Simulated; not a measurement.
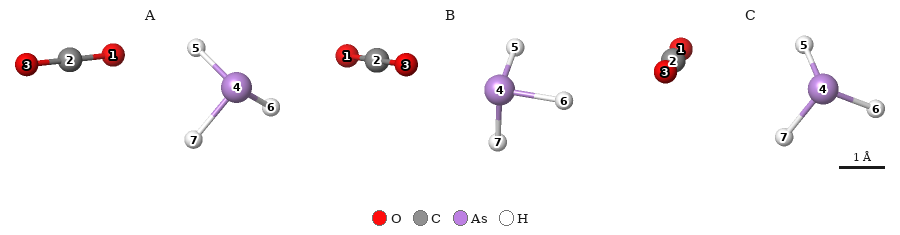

3 geometries from one relaxation of CH₃AsO₂, in shuffled order. A ball-and-stick model, seen from a free direction.

The calculation used an electronic-structure code, RKS PBE0-D4/def2-TZVP. (force threshold 0.005 eV/Å; at most 200 steps)

### Put them in the order of the run, from the start to the converged end.

A, C, B. They are steps 0, 42, 75, at +7.48 kJ/mol, +1.84 kJ/mol relative to the last. After 61 accepted moves (75 points after the start) the energy has fallen by 7.48 kJ/mol. Largest force component: 1.8 eV/Å at the start, 0.0041 eV/Å at the end. The line search rejected the trial steps at points 6, 8, 11, 14, 18, 26, 28, 31 and more of the run, counted from 0. The forces were under the threshold at step 64 (counted from 0), but the run went on from there. The largest move after the best rigid fit is that of O3, 1.82 Å. Largest moves by element: O 1.82 Å, H 1.56 Å, As 0.84 Å, C 0.20 Å. Some distances before and after: As4–H5 1.539 → 1.520 Å, C2–O3 1.174 → 1.157 Å.

Limits of the set-up: the start holds two separate molecules, 3.1 Å apart at their closest, whose relative position is a soft coordinate.

Run time: the PBE0-D4/def2-TZVP relaxation behind this (7 atoms in its input) took 2 min on 4 threads of Arm Neoverse V2. Launch command: `dft run in.yaml --threads 4 --pin off --events-out ev --progress --plain --max-ram 9574MiB`. The host was shared, and the program was a development build.
